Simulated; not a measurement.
# Tm¹³⁺ in [Kr] 4d9.75 4f9 5s1 6s0.25: an all-electron calculation

Aim: the levels, the sizes of the orbitals and the parts of the energy of the thulium ion Tm13+.

Method: scalar-relativistic Kohn-Sham, PBEsol, spin-polarised, spherical densities, finite nucleus; open shells are filled with parallel spins first. Code: a radial shooting solver on a logarithmic mesh, Libxc functionals.

### 1 Starting point

| Property | Result |
| --- | --- |
| element | thulium (Z = 69) |
| charge | +13 |
| electrons | 56 |
| configuration | [Kr] 4d9.75 4f9 5s1 6s0.25 |
| nuclear rms radius | 5.2256 fm |

In the logs a row gives level, spin channel, occupation and eigenvalue; Etot, Ekin, Encl (electron-nucleus), Eh (Hartree) and Exc are energies, all in hartree; err is the last residual, it the number of iterations.

### 2 The calculation

The run's settings:

```text
Z 69
configuration [Kr] 4d9.75 4f9 5s1 6s0.25 5p0 5d0
relativity scalar-relativistic
functional pbe_sol,pbe_sol
spin polarised
nucleus finite rms 5.2256 fm
c 137.035999084
```

The run is started by

```
> python run_ks.py task.json out
```

The same process makes all the runs of this session.

The program printed:

```text
1s      1   1.0000       -2187.66562430
2s      1   1.0000        -377.51790799
2p      1   3.0000        -334.60733352
3s      1   1.0000         -92.67529379
3p      1   3.0000         -79.67545994
3d      1   5.0000         -63.59603511
4s      1   1.0000         -26.17485119
4p      1   3.0000         -21.85196937
4d      1   5.0000         -16.09690602
4f      1   7.0000          -9.65810300
5s      1   1.0000         -10.28610627
6s      1   0.2500          -5.57126617
5p      1   0.0000          -8.90203982
5d      1   0.0000          -7.02288005
1s      2   1.0000       -2187.65848416
2s      2   1.0000        -377.50382676
2p      2   3.0000        -334.59554331
3s      2   1.0000         -92.55728095
3p      2   3.0000         -79.55733960
3d      2   5.0000         -63.50202314
4s      2   1.0000         -25.93995252
4p      2   3.0000         -21.62019796
4d      2   4.7500         -15.86454830
4f      2   2.0000          -9.41760624
5s      2   0.0000         -10.07403248
6s      2   0.0000          -5.44541638
5p      2   0.0000          -8.70572580
5d      2   0.0000          -6.85264235
Etot -13504.803609273902
Ekin 14679.185899718188
Encl -32630.508151943566
Eh 4717.764868294878
Exc -271.24622534340216
err 1.088180632429216e-09
it 15
```

It took 0.38 s on 1 thread of Intel Xeon Platinum 8259CL at 2.50GHz, shared host; peak memory 0.24 GiB.

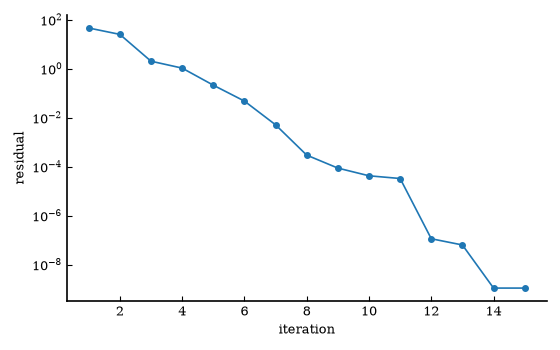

Residual of the self-consistent cycle.

### 3 Radial structure

Radial moments (bohr):

| level | occupation | energy (eV) | <r> | outermost maximum (interpolated) | 90 % within | nodes |
| --- | --- | --- | --- | --- | --- | --- |
| 1s up | 1 | -59529 | 0.02002 | 0.0126 | 0.0363 | 0 |
| 1s down | 1 | -59529 | 0.02002 | 0.0126 | 0.0363 | 0 |
| 2s up | 1 | -10272.8 | 0.08490 | 0.0719 | 0.132 | 1 |
| 2s down | 1 | -10272.4 | 0.08490 | 0.0719 | 0.132 | 1 |
| 2p up | 3 | -9105.1 | 0.07542 | 0.0585 | 0.123 | 0 |
| 2p down | 3 | -9104.8 | 0.07542 | 0.0585 | 0.123 | 0 |
| 3s up | 1 | -2521.8 | 0.2211 | 0.203 | 0.324 | 2 |
| 3s down | 1 | -2518.6 | 0.2209 | 0.203 | 0.324 | 2 |
| 3p up | 3 | -2168.1 | 0.2204 | 0.200 | 0.330 | 1 |
| 3p down | 3 | -2164.9 | 0.2202 | 0.200 | 0.329 | 1 |
| 3d up | 5 | -1730.5 | 0.1999 | 0.163 | 0.311 | 0 |
| 3d down | 5 | -1728.0 | 0.1997 | 0.163 | 0.310 | 0 |
| 4s up | 1 | -712.25 | 0.4936 | 0.463 | 0.708 | 3 |
| 4s down | 1 | -705.86 | 0.4937 | 0.463 | 0.708 | 3 |
| 4p up | 3 | -594.62 | 0.5213 | 0.483 | 0.756 | 2 |
| 4p down | 3 | -588.32 | 0.5214 | 0.483 | 0.756 | 2 |
| 4d up | 5 | -438.02 | 0.5542 | 0.496 | 0.826 | 1 |
| 4d down | 4.75 | -431.70 | 0.5543 | 0.496 | 0.826 | 1 |
| 5s up | 1 | -279.90 | 1.037 | 0.992 | 1.45 | 4 |
| 5s down | 0 | -274.13 | 1.042 | 0.995 | 1.46 | 4 |
| 4f up | 7 | -262.81 | 0.6094 | 0.470 | 0.969 | 0 |
| 4f down | 2 | -256.27 | 0.6109 | 0.471 | 0.972 | 0 |
| 5p up | 0 | -242.24 | 1.124 | 1.07 | 1.58 | 3 |
| 5p down | 0 | -236.89 | 1.132 | 1.08 | 1.59 | 3 |
| 5d up | 0 | -191.10 | 1.274 | 1.21 | 1.81 | 2 |
| 5d down | 0 | -186.47 | 1.287 | 1.22 | 1.83 | 2 |
| 6s up | 0.25 | -151.60 | 1.833 | 1.85 | 2.53 | 5 |
| 6s down | 0 | -148.18 | 1.837 | 1.86 | 2.54 | 5 |

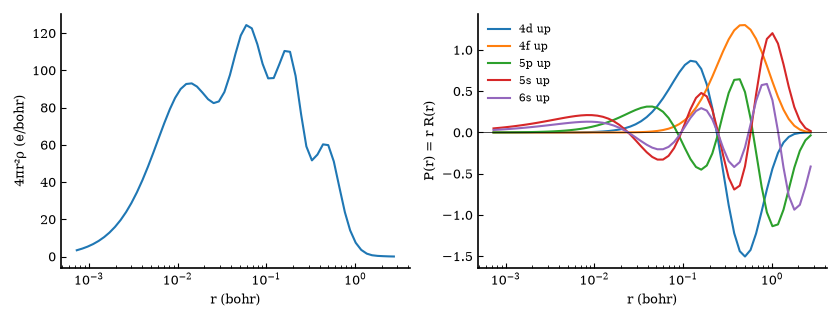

Left: shells in the radial density. Right: radial functions of the outer levels.

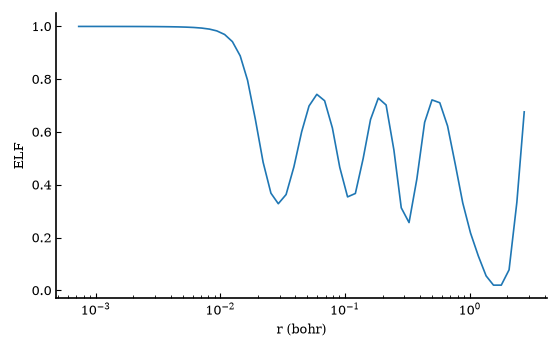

Electron localisation function against radius.

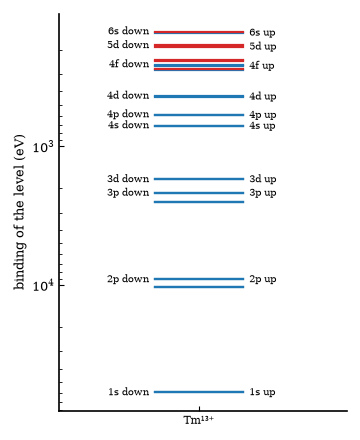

Level scheme on a logarithmic scale; filled levels blue, empty ones red.

Slater integrals of the outer shells (eV):

| integral | shells | value |
| --- | --- | --- |
| F0 | 6s, 6s | 13.285 |
| F0 | 6s, 4f | 17.230 |
| G3 | 6s, 4f | 0.981 |
| F0 | 6s, 5s | 15.857 |
| G0 | 6s, 5s | 1.097 |
| F0 | 6s, 4d | 17.414 |
| G2 | 6s, 4d | 0.907 |
| F0 | 6s, 5p | 15.585 |
| G1 | 6s, 5p | 1.633 |
| F0 | 4f, 4f | 40.630 |

X-ray form factor f at sin θ/λ (1/Å): 0.05: 55.76, 0.15: 53.95, 0.25: 50.73, 0.4: 44.42, 0.6: 35.57, 1: 22.98, 1.5: 16.30.

### 4 What came out

| quantity | value |
| --- | --- |
| total energy | -13504.8036 hartree |
| exchange-correlation share of it | 2.01 % |
| −T/E | 1.0870 |
| highest occupied level | 6s up, -151.60 eV |
| most extended occupied level | 6s up, <r> = 1.83 bohr |
| radius at density 0.001 e/bohr³ | 2.53 bohr |
| maxima of the radial density | 4 |

The radial density shows 4 maxima for 6 occupied principal shells; where shells overlap, one shows as a shoulder or not at all. −T/E is 1.087: with relativity the kinetic term as defined here no longer equals −E. This is not the tabulated ground configuration, so its levels and sizes aren't those of the ground state, and no measured value stands beside it.
